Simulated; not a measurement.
# Ca on Cu(100): change of the work function, part 2 of 4

Wanted: Δφ(θ) for Ca/Cu(100), starting from the hollow site.

Plane-wave DFT, PBE, built-in PAW.

So far, work function, upper face (eV): step 2 (the clean slab) 4.57.

## (3) Adsorbate added, k-mesh 4×4×1, coverage 0.111 ML

System of this step: Ca/Cu(100). The cell holds 37 atoms: 36 Cu and 1 Ca. Its edges and angles: a = 7.658 Å, b = 7.658 Å, c = 26.027 Å, α = 90.0°, β = 90.0°, γ = 90.0°. Vacuum lies along c.

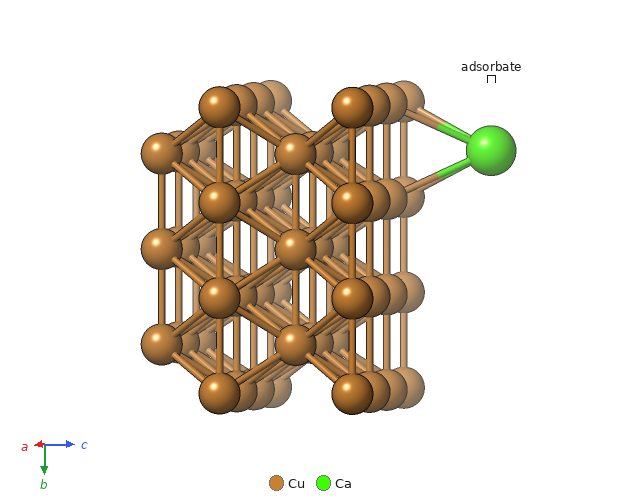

The cell of this step (copper orange, calcium green). Some periodic images of atoms are drawn too.

The clean slab as it ended is repeated in the plane and the adsorbate is set on one face; the cell's size fixes the coverage, and the k-mesh shrinks with it to keep the sampling density about even. Adsorbate and upper layers relax, since the dipole depends on the height.

Input file input.yaml:

```yaml
crystal:
  lattice:
    - [7.6579664403, 0.0, 0.0]
    - [0.0, 7.6579664403, 0.0]
    - [0.0, 0.0, 26.0268191479]
  atoms:
    - { symbol: Cu, position: [0.1666666667, 0.1666666667, 0.3457971544] }
    - { symbol: Cu, position: [0.0, 0.0, 0.4151486949] }
    - { symbol: Cu, position: [0.1666666667, 0.1666666667, 0.4857039906] }
    - { symbol: Cu, position: [0.0, 0.0, 0.5539658675] }
    - { symbol: Cu, position: [0.1666666667, 0.5, 0.3457971544] }
    - { symbol: Cu, position: [0.0, 0.3333333333, 0.4151486949] }
    - { symbol: Cu, position: [0.1666666667, 0.5, 0.4857039906] }
    - { symbol: Cu, position: [0.0, 0.3333333333, 0.5539658675] }
    - { symbol: Cu, position: [0.1666666667, 0.8333333333, 0.3457971544] }
    - { symbol: Cu, position: [0.0, 0.6666666667, 0.4151486949] }
    - { symbol: Cu, position: [0.1666666667, 0.8333333333, 0.4857039906] }
    - { symbol: Cu, position: [0.0, 0.6666666667, 0.5539658675] }
    - { symbol: Cu, position: [0.5, 0.1666666667, 0.3457971544] }
    - { symbol: Cu, position: [0.3333333333, 0.0, 0.4151486949] }
    - { symbol: Cu, position: [0.5, 0.1666666667, 0.4857039906] }
    - { symbol: Cu, position: [0.3333333333, 0.0, 0.5539658675] }
    - { symbol: Cu, position: [0.5, 0.5, 0.3457971544] }
    - { symbol: Cu, position: [0.3333333333, 0.3333333333, 0.4151486949] }
    - { symbol: Cu, position: [0.5, 0.5, 0.4857039906] }
    - { symbol: Cu, position: [0.3333333333, 0.3333333333, 0.5539658675] }
    - { symbol: Cu, position: [0.5, 0.8333333333, 0.3457971544] }
    - { symbol: Cu, position: [0.3333333333, 0.6666666667, 0.4151486949] }
    - { symbol: Cu, position: [0.5, 0.8333333333, 0.4857039906] }
    - { symbol: Cu, position: [0.3333333333, 0.6666666667, 0.5539658675] }
    - { symbol: Cu, position: [0.8333333333, 0.1666666667, 0.3457971544] }
    - { symbol: Cu, position: [0.6666666667, 0.0, 0.4151486949] }
    - { symbol: Cu, position: [0.8333333333, 0.1666666667, 0.4857039906] }
    - { symbol: Cu, position: [0.6666666667, 0.0, 0.5539658675] }
    - { symbol: Cu, position: [0.8333333333, 0.5, 0.3457971544] }
    - { symbol: Cu, position: [0.6666666667, 0.3333333333, 0.4151486949] }
    - { symbol: Cu, position: [0.8333333333, 0.5, 0.4857039906] }
    - { symbol: Cu, position: [0.6666666667, 0.3333333333, 0.5539658675] }
    - { symbol: Cu, position: [0.8333333333, 0.8333333333, 0.3457971544] }
    - { symbol: Cu, position: [0.6666666667, 0.6666666667, 0.4151486949] }
    - { symbol: Cu, position: [0.8333333333, 0.8333333333, 0.4857039906] }
    - { symbol: Cu, position: [0.6666666667, 0.6666666667, 0.5539658675] }
    - { symbol: Ca, position: [0.1666666667, 0.1666666667, 0.6542028456] }
kpoints:
  mp_grid: { grid: [4, 4, 1] }
hamiltonian:
  xc: pbe
scf:
  occupations: { method: fermi_dirac, width: 0.1 }
  convergence: { dr2_threshold: 1.0e-08 }
efield:
  axis: 3
  dipole_correction: true
  ramp_position: 0.97
  ramp_width: 0.06
relax:
  f_tol: 0.02
  max_steps: 60
  constraints:
    - { sites: [0, 1, 4, 5, 8, 9, 12, 13, 16, 17, 20, 21, 24, 25, 28, 29, 32, 33] }
output:
  write_potential: true
  write_density: true
  volumetric_format: npy
```

Launch:

```console
$ dft run input.yaml --threads 4 --pin off --max-ram 16384MiB --backend cpu --events-out ev --progress --plain --runs-dir out
```

Numbers of over 12 decimals in the logs are rounded to 6 here.

Output:

```text
[...]
Crystal: 37 atoms, lattice volume = 1526.328 Å³
Basis set: ecut = 420 eV, 29835 PW (Γ), exchange–correlation on 108×108×360 points (8 copies of the dense FFT grid, shifted against one another)
Bands: 417, of which v1, the nominal top of the filled ones, is band 347 counted from 1 (346 counted from 0)
Symmetry: 8 space group operations
[...]
k-points: 6 of 16
[...]
SCF iter   1: F=—  HF=-240312.743174 eV  |F-HF|=—  |Δ(HF+E_count)|=         —  Δρ=2.69e-3  dr2=1.80e0  ethr=1.77e-3  p=0.691 e·Å  D=8.19e-2 V/Å  ΔV_dip=-2.13 eV  dr2_dipole=7.26e-1  V_vac-E_F(+/−)=2.41/4.54 eV  ⟨swp⟩=7.5  Hψ=10840  notcnv=0  defer=198
[...]
SCF iter  15: F=-240312.703471 eV  HF=-240312.703471 eV  |F-HF|=2.04e-8  |Δ(HF+E_count)|=   3.25e-8  Δρ=3.08e-7  dr2=2.10e-9  ethr=1.44e-12  p=0.620 e·Å  D=7.35e-2 V/Å  ΔV_dip=-1.91 eV  dr2_dipole=1.47e-10  V_vac-E_F(+/−)=2.60/4.52 eV  ⟨swp⟩=9.0  Hψ=15671  notcnv=0
SCF 1 converged in 15 iterations: F = -240312.703471 eV  dr2 = 2.10e-9
[...]
relax step   1: F+E_penalty+E_count = -240312.70347124 eV  Δ(F+E_penalty+E_count) = +0.000e0 eV  max|allowed force component| = 1.215e0 eV/Å  Δτ_max = 0.0000 Å  (15 SCF iters, accepted)
[...]
SCF iter   1: F=—  HF=-240312.929936 eV  |F-HF|=—  |Δ(HF+E_count)|=         —  Δρ=1.64e-3  dr2=7.44e-2  ethr=6.58e-6  p=0.620 e·Å  D=7.35e-2 V/Å  ΔV_dip=-1.91 eV  dr2_dipole=7.54e-4  V_vac-E_F(+/−)=2.61/4.52 eV  ⟨swp⟩=3.0  Hψ=10673  notcnv=0  defer=186
[...]
eigensolver tolerance schedule calibrated: the retry pair's looser diagonalisation under-reported the residual by θ = 0.39 (0.14/decade); ethr = c·dr2/N_el runs at the constant in force after the calibration composes with the one it found (an armed cap, an earlier calibration), c = 4.8e-2
[...]
SCF iter   2: F=—  HF=-240312.928308 eV  |F-HF|=—  |Δ(HF+E_count)|=   1.63e-3  Δρ=2.77e-3  dr2=8.27e-2  ethr=5.14e-6  p=0.657 e·Å  D=7.79e-2 V/Å  ΔV_dip=-2.03 eV  dr2_dipole=2.20e-5  V_vac-E_F(+/−)=2.50/4.53 eV  ⟨swp⟩=3.0  Hψ=5489  notcnv=0  defer=186
[...]
SCF iter  12: F=-240312.915792 eV  HF=-240312.915792 eV  |F-HF|=1.99e-8  |Δ(HF+E_count)|=   6.55e-9  Δρ=7.85e-7  dr2=8.45e-9  ethr=1.00e-12  p=0.648 e·Å  D=7.69e-2 V/Å  ΔV_dip=-2.00 eV  dr2_dipole=8.53e-10  V_vac-E_F(+/−)=2.52/4.52 eV  ⟨swp⟩=9.0  Hψ=15861  notcnv=0
SCF 2 converged in 12 iterations: F = -240312.915792 eV  dr2 = 8.45e-9
relax step   2: F+E_penalty+E_count = -240312.91579171 eV  Δ(F+E_penalty+E_count) = -2.123e-1 eV  max|allowed force component| = 8.255e-1 eV/Å  Δτ_max = 0.1952 Å  (12 SCF iters, accepted)
SCF iter   1: F=—  HF=-240312.999162 eV  |F-HF|=—  |Δ(HF+E_count)|=         —  Δρ=3.01e-3  dr2=8.70e-2  ethr=1.30e-4  p=0.648 e·Å  D=7.69e-2 V/Å  ΔV_dip=-2.00 eV  dr2_dipole=5.99e-5  V_vac-E_F(+/−)=2.53/4.53 eV  ⟨swp⟩=7.0  Hψ=9020  notcnv=0  defer=224
[...]
SCF iter  13: F=-240312.968830 eV  HF=-240312.968830 eV  |F-HF|=2.88e-8  |Δ(HF+E_count)|=   2.37e-8  Δρ=5.64e-7  dr2=4.72e-9  ethr=1.44e-12  p=0.654 e·Å  D=7.76e-2 V/Å  ΔV_dip=-2.02 eV  dr2_dipole=3.59e-10  V_vac-E_F(+/−)=2.51/4.53 eV  ⟨swp⟩=9.0  Hψ=16094  notcnv=0
SCF 3 converged in 13 iterations: F = -240312.968830 eV  dr2 = 4.72e-9
[...]
relax step   3: F+E_penalty+E_count = -240312.96883031 eV  Δ(F+E_penalty+E_count) = -5.304e-2 eV  max|allowed force component| = 5.156e-1 eV/Å  Δτ_max = 0.1569 Å  (13 SCF iters, accepted)
[...]
relax step   4: F+E_penalty+E_count = -240312.98128230 eV  Δ(F+E_penalty+E_count) = -1.245e-2 eV  max|allowed force component| = 6.667e-1 eV/Å  Δτ_max = 0.1944 Å  (13 SCF iters, accepted)
[...]
relax step   5: F+E_penalty+E_count = -240313.02261986 eV  Δ(F+E_penalty+E_count) = -4.134e-2 eV  max|allowed force component| = 1.530e-1 eV/Å  Δτ_max = 0.1479 Å  (12 SCF iters, accepted)
SCF iter   1: F=—  HF=-240313.025642 eV  |F-HF|=—  |Δ(HF+E_count)|=         —  Δρ=4.35e-4  dr2=3.78e-3  ethr=6.68e-6  p=0.659 e·Å  D=7.81e-2 V/Å  ΔV_dip=-2.03 eV  dr2_dipole=1.78e-4  V_vac-E_F(+/−)=2.50/4.54 eV  ⟨swp⟩=6.3  Hψ=6197  notcnv=0  defer=202
[...]
SCF iter  11: F=-240313.025643 eV  HF=-240313.025643 eV  |F-HF|=1.37e-8  |Δ(HF+E_count)|=   4.98e-8  Δρ=6.77e-7  dr2=6.65e-9  ethr=1.44e-12  p=0.658 e·Å  D=7.80e-2 V/Å  ΔV_dip=-2.03 eV  dr2_dipole=1.10e-10  V_vac-E_F(+/−)=2.51/4.54 eV  ⟨swp⟩=7.0  Hψ=16729  notcnv=0
SCF 6 converged in 11 iterations: F = -240313.025643 eV  dr2 = 6.65e-9
relax step   6: F+E_penalty+E_count = -240313.02564335 eV  Δ(F+E_penalty+E_count) = -3.023e-3 eV  max|allowed force component| = 5.348e-3 eV/Å  Δτ_max = 0.0358 Å  (11 SCF iters, accepted)
NSCF: frozen V_eff on 6 k-points
the search or the solves at the SCF's close seem to have found levels that the self-consistency loop had missed (the run counts 1). By its estimate they hold under 1e-12 electrons; where the run keeps them, the occupations were computed again with them
SCF converged after 11 iterations
Free energy (F): -240313.025643 eV
[...]
Internal energy: -240312.572718 eV  (E = F + TS)
E sigma→0 (E₀):  -240312.799180 eV
Entropy (-TS):   -0.452926 eV (-12.241 meV/atom)
Fermi energy:    2.389012 eV
Dipole field:    D = 0.077999 V/Å  (p = 0.657925 e·Å, saw-weighted, corrected)
Work function:   Φ+ = 2.5063 eV   Φ− = 4.5364 eV
[...]
--- Forces (eV/Å), atoms counted from 1 ---
  atom   1  Cu     0.00000000     0.00000000     0.11746215
  atom   2  Cu    -0.02236844    -0.02236844    -0.10444579
  atom   3  Cu    -0.00000000     0.00000000     0.00032465
  atom   4  Cu    -0.00193749    -0.00193749    -0.00041516
  atom   5  Cu     0.00000000    -0.01215489     0.11833606
  atom   6  Cu    -0.02236844     0.02236844    -0.10444579
  atom   7  Cu     0.00000000    -0.00049125     0.00000498
  atom   8  Cu    -0.00193749     0.00193749    -0.00041516
  atom   9  Cu     0.00000000     0.01215489     0.11833606
  atom  10  Cu    -0.01017487     0.00000000    -0.11760118
  atom  11  Cu     0.00000000     0.00049125     0.00000498
  atom  12  Cu    -0.00008194     0.00000000     0.00042571
  atom  13  Cu    -0.01215489     0.00000000     0.11833606
  atom  14  Cu     0.02236844    -0.02236844    -0.10444579
  atom  15  Cu    -0.00049125     0.00000000     0.00000498
  atom  16  Cu     0.00193749    -0.00193749    -0.00041516
  atom  17  Cu    -0.00966231    -0.00966231     0.11518990
  atom  18  Cu     0.02236844     0.02236844    -0.10444579
  atom  19  Cu    -0.00009297    -0.00009297    -0.00054696
  atom  20  Cu     0.00193749     0.00193749    -0.00041516
  atom  21  Cu    -0.00966231     0.00966231     0.11518990
  atom  22  Cu     0.01017487     0.00000000    -0.11760118
  atom  23  Cu    -0.00009297     0.00009297    -0.00054696
  atom  24  Cu     0.00008194     0.00000000     0.00042571
  atom  25  Cu     0.01215489     0.00000000     0.11833606
  atom  26  Cu     0.00000000    -0.01017487    -0.11760118
  atom  27  Cu     0.00049125     0.00000000     0.00000498
  atom  28  Cu     0.00000000    -0.00008194     0.00042571
  atom  29  Cu     0.00966231    -0.00966231     0.11518990
  atom  30  Cu     0.00000000     0.01017487    -0.11760118
  atom  31  Cu     0.00009297    -0.00009297    -0.00054696
  atom  32  Cu     0.00000000     0.00008194     0.00042571
  atom  33  Cu     0.00966231     0.00966231     0.11518990
  atom  34  Cu    -0.00000000     0.00000000    -0.15715818
  atom  35  Cu     0.00009297     0.00009297    -0.00054696
  atom  36  Cu    -0.00000000     0.00000000     0.00097952
  atom  37  Ca     0.00000000     0.00000000    -0.00534824
  max |Σ_I F_I| component: 5.02e-5 eV/Å
--- Band table (eV; the first three rows and the last of 6) ---
  k-point 0: bands = [... 343 lower, 1.3526, 1.7417, 1.7417, 1.8451, 1.8521, 2.4591, 2.4591, 2.4775, ... 66 higher]
  k-point 1: bands = [... 343 lower, 1.6973, 1.7252, 2.0024, 2.0995, 2.1690, 2.1834, 2.4408, 2.9461, ... 66 higher]
  k-point 2: bands = [... 343 lower, 2.0203, 2.1482, 2.2252, 2.3524, 2.4932, 2.4952, 2.6482, 2.6678, ... 66 higher]
  k-point 5: bands = [... 343 lower, 2.5968, 2.6055, 2.6164, 2.6235, 2.6235, 2.6879, 3.0960, 3.1229, ... 66 higher]
--- Relaxed structure (6 steps of the walk, 6 accepted, 0 SCFs on fresh bases) ---
  F+E_penalty+E_count = -240313.02564335 eV   max|allowed force component| = 5.348e-3 eV/Å
  atoms:
    - { symbol: Cu, position: [0.166667, 0.166667, 0.345797] }
    - { symbol: Cu, position: [1.6666659794015235e-11, 1.6666659794015235e-11, 0.4151486949] }
    - { symbol: Cu, position: [0.166667, 0.166667, 0.484760] }
    - { symbol: Cu, position: [-0.00132634, -0.00132634, 0.553951] }
    - { symbol: Cu, position: [0.166667, 0.500000, 0.345797] }
    - { symbol: Cu, position: [1.6666659794015235e-11, 0.333333, 0.4151486949] }
    - { symbol: Cu, position: [0.166667, 0.500664, 0.485508] }
    - { symbol: Cu, position: [-0.00132634, 0.334660, 0.553951] }
    - { symbol: Cu, position: [0.166667, 0.833333, 0.345797] }
    - { symbol: Cu, position: [1.6666659794015235e-11, 0.666667, 0.4151486949] }
    - { symbol: Cu, position: [0.166667, 0.832670, 0.485508] }
    - { symbol: Cu, position: [0.000491929, 0.666667, 0.555132] }
    - { symbol: Cu, position: [0.500000, 0.166667, 0.345797] }
    - { symbol: Cu, position: [0.333333, 1.6666659794015235e-11, 0.4151486949] }
    - { symbol: Cu, position: [0.500664, 0.166667, 0.485508] }
    - { symbol: Cu, position: [0.334660, -0.00132634, 0.553951] }
    - { symbol: Cu, position: [0.500000, 0.500000, 0.345797] }
    - { symbol: Cu, position: [0.333333, 0.333333, 0.4151486949] }
    - { symbol: Cu, position: [0.500508, 0.500508, 0.485758] }
    - { symbol: Cu, position: [0.334660, 0.334660, 0.553951] }
    - { symbol: Cu, position: [0.500000, 0.833333, 0.345797] }
    - { symbol: Cu, position: [0.333333, 0.666667, 0.4151486949] }
    - { symbol: Cu, position: [0.500508, 0.832826, 0.485758] }
    - { symbol: Cu, position: [0.332841, 0.666667, 0.555132] }
    - { symbol: Cu, position: [0.833333, 0.166667, 0.345797] }
    - { symbol: Cu, position: [0.666667, 1.6666659794015235e-11, 0.4151486949] }
    - { symbol: Cu, position: [0.832670, 0.166667, 0.485508] }
    - { symbol: Cu, position: [0.666667, 0.000491929, 0.555132] }
    - { symbol: Cu, position: [0.833333, 0.500000, 0.345797] }
    - { symbol: Cu, position: [0.666667, 0.333333, 0.4151486949] }
    - { symbol: Cu, position: [0.832826, 0.500508, 0.485758] }
    - { symbol: Cu, position: [0.666667, 0.332841, 0.555132] }
    - { symbol: Cu, position: [0.833333, 0.833333, 0.345797] }
    - { symbol: Cu, position: [0.666667, 0.666667, 0.4151486949] }
    - { symbol: Cu, position: [0.832826, 0.832826, 0.485758] }
    - { symbol: Cu, position: [0.666667, 0.666667, 0.554291] }
    - { symbol: Ca, position: [0.166667, 0.166667, 0.637511] }
```

The job ended after 23 min (4 threads of Arm Neoverse V1, shared host; peak memory 11 GiB; 1.5 h of CPU time).

Step by step:

| step | energy less that of the first step (eV) | largest force component (eV/Å) |
| --- | --- | --- |
| 1 | 0.0000 | 1.2154 |
| 2 | -0.2123 | 0.8255 |
| 3 | -0.2654 | 0.5156 |
| 4 | -0.2778 | 0.6667 |
| 5 | -0.3191 | 0.1530 |
| 6 | -0.3222 | 0.0053 |

Forces are held to the 8 operations that the run works with; a distortion that breaks them can't arise in this run.

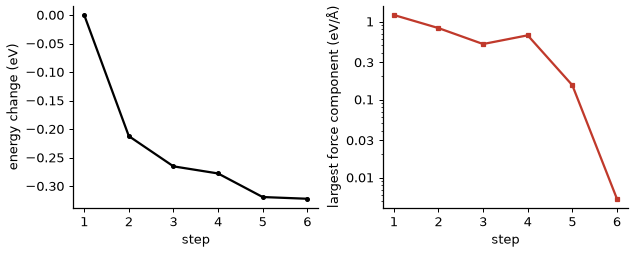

Energy and largest force along the relaxation.

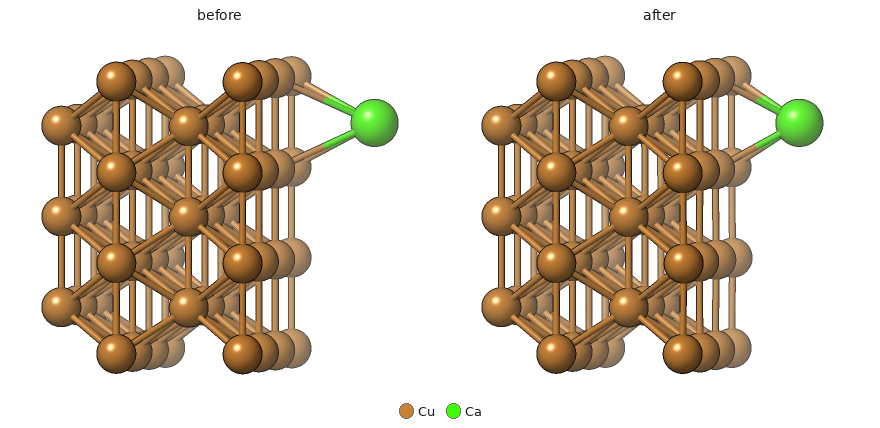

Before and after, at one scale.

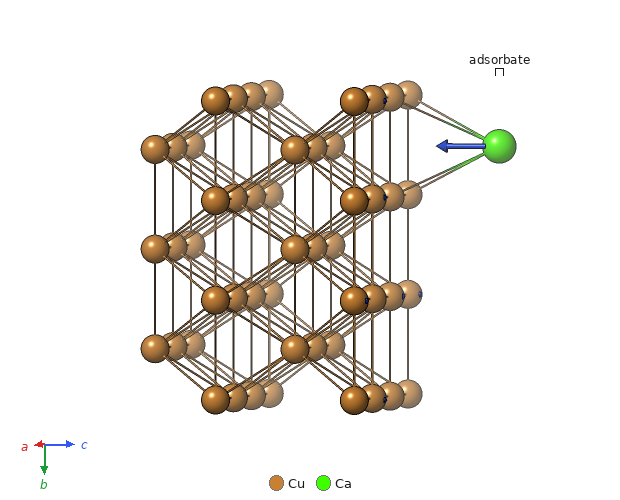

Displacements in the relaxation, exaggerated; the longest in the cell stands for 0.43 Å. Some periodic images of atoms are drawn too.

The atoms that moved most (Å):

| atom | dx | dy | dz | length |
| --- | --- | --- | --- | --- |
| Ca37 | 0.000 | 0.000 | -0.434 | 0.434 |
| Cu32 | 0.000 | -0.004 | 0.030 | 0.031 |
| Cu24 | -0.004 | 0.000 | 0.030 | 0.031 |
| Cu12 | 0.004 | 0.000 | 0.030 | 0.031 |
| Cu28 | 0.000 | 0.004 | 0.030 | 0.031 |
| Cu3 | 0.000 | 0.000 | -0.025 | 0.025 |
| Cu4 | -0.010 | -0.010 | 0.000 | 0.014 |
| Cu16 | 0.010 | -0.010 | 0.000 | 0.014 |

Final coordinates:

```cif
data_structure
_symmetry_space_group_name_H-M 'P 1'
_symmetry_Int_Tables_number 1
_cell_length_a 7.6580
_cell_length_b 7.6580
_cell_length_c 26.0268
_cell_angle_alpha 90.000
_cell_angle_beta 90.000
_cell_angle_gamma 90.000
_cell_volume 1526.33
loop_
_atom_site_label
_atom_site_type_symbol
_atom_site_fract_x
_atom_site_fract_y
_atom_site_fract_z
_atom_site_occupancy
Cu1 Cu 0.16667 0.16667 0.34580 1
Cu2 Cu 0.00000 0.00000 0.41515 1
Cu3 Cu 0.16667 0.16667 0.48476 1
Cu4 Cu 0.99867 0.99867 0.55395 1
Cu5 Cu 0.16667 0.50000 0.34580 1
Cu6 Cu 0.00000 0.33333 0.41515 1
Cu7 Cu 0.16667 0.50066 0.48551 1
Cu8 Cu 0.99867 0.33466 0.55395 1
Cu9 Cu 0.16667 0.83333 0.34580 1
Cu10 Cu 0.00000 0.66667 0.41515 1
Cu11 Cu 0.16667 0.83267 0.48551 1
Cu12 Cu 0.00049 0.66667 0.55513 1
Cu13 Cu 0.50000 0.16667 0.34580 1
Cu14 Cu 0.33333 0.00000 0.41515 1
Cu15 Cu 0.50066 0.16667 0.48551 1
Cu16 Cu 0.33466 0.99867 0.55395 1
Cu17 Cu 0.50000 0.50000 0.34580 1
Cu18 Cu 0.33333 0.33333 0.41515 1
Cu19 Cu 0.50051 0.50051 0.48576 1
Cu20 Cu 0.33466 0.33466 0.55395 1
Cu21 Cu 0.50000 0.83333 0.34580 1
Cu22 Cu 0.33333 0.66667 0.41515 1
Cu23 Cu 0.50051 0.83283 0.48576 1
Cu24 Cu 0.33284 0.66667 0.55513 1
Cu25 Cu 0.83333 0.16667 0.34580 1
Cu26 Cu 0.66667 0.00000 0.41515 1
Cu27 Cu 0.83267 0.16667 0.48551 1
Cu28 Cu 0.66667 0.00049 0.55513 1
Cu29 Cu 0.83333 0.50000 0.34580 1
Cu30 Cu 0.66667 0.33333 0.41515 1
Cu31 Cu 0.83283 0.50051 0.48576 1
Cu32 Cu 0.66667 0.33284 0.55513 1
Cu33 Cu 0.83333 0.83333 0.34580 1
Cu34 Cu 0.66667 0.66667 0.41515 1
Cu35 Cu 0.83283 0.83283 0.48576 1
Cu36 Cu 0.66667 0.66667 0.55429 1
Ca37 Ca 0.16667 0.16667 0.63751 1
```

Numbers from this step:

| Property | Result |
| --- | --- |
| energy at zero smearing | -240312.7992 eV |
| work function, upper face | 2.506 eV |
| work function, lower face | 4.536 eV |
| dipole along the normal | 0.6579 e·Å |
| step between the vacuum levels | -2.030 eV |

Running mean over 1.805 Å of the planar mean; the ramp of the sawtooth is left out. The electron's electrostatic potential energy less the Fermi level by z:

| z (Å) | electron's electrostatic potential energy less the Fermi level (eV) |
| --- | --- |
| 4 | 4.54 |
| 5 | 4.53 |
| 6 | 4.50 |
| 7 | 4.06 |
| 8 | -1.46 |
| 9 | -8.32 |
| 10 | -8.74 |
| 11 | -8.75 |
| 12 | -8.60 |
| 13 | -8.86 |
| 14 | -8.73 |
| 15 | -5.95 |
| 16 | 0.992 |
| 17 | 1.32 |
| 18 | 2.12 |
| 19 | 2.44 |
| 20 | 2.49 |
| 21 | 2.50 |
| 22 | 2.51 |

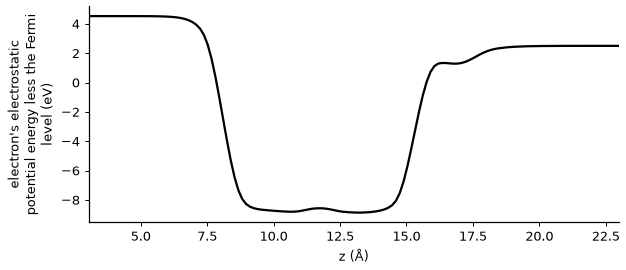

Electron's electrostatic potential energy less the Fermi level, plotted against z.

The relaxation took 6 steps and lowered the energy by 0.32 eV; the largest force on the free atoms ends at 0.0053 eV/Å.

The covered face has 2.51 eV, -2.06 eV against the clean one; the bare back face has moved by -0.05 eV, a measure of how thin the slab is.

(Part 2 of 4 ends here.)

[Logs are printed without paths, hosts, clocks, repeated set-up lines and the standing remarks that a program may print on its own settings, such as how far it seeks lower states.]

[Hosts, paths, dates, database ids (printed as entryN), source tags and the programs' standing remarks are cut or masked in the printed files.]

[Maps of the electrostatic potential energy from the program leave out the sawtooth potential of an applied field or a dipole correction, so their vacuum need not be flat; planar profiles and work functions include it.]
